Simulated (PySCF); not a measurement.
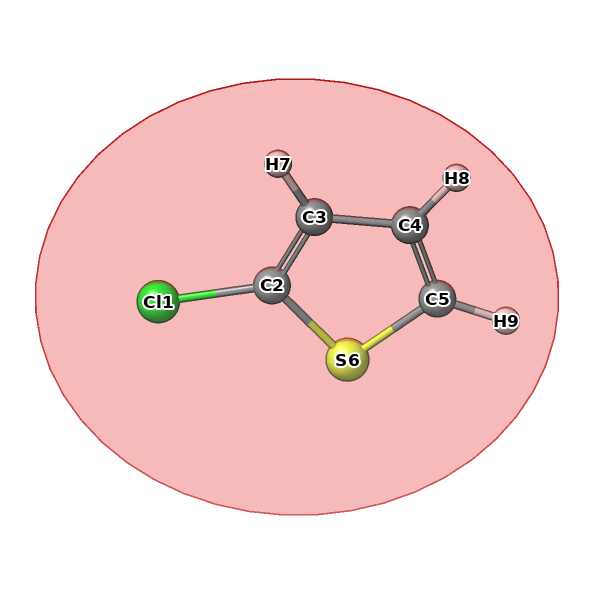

A disc through the centre of mass is drawn in. Distant atoms are faded towards the background colour. Computed geometry: PBE0-D3(BJ)/def2-SVP optimisation. No frequency run is at hand to confirm it as a minimum.

**Is the plane of the disc a mirror plane of the structure?**

Yes. The reflection leaves Cl1, C2, C3, C4, C5, S6, H7, H8, H9 in place. The point group is Cs.

The PBE0-D3(BJ)/def2-SVP geometry optimisation behind this (9 atoms in its input) took 33 s on one thread (processor not recorded).
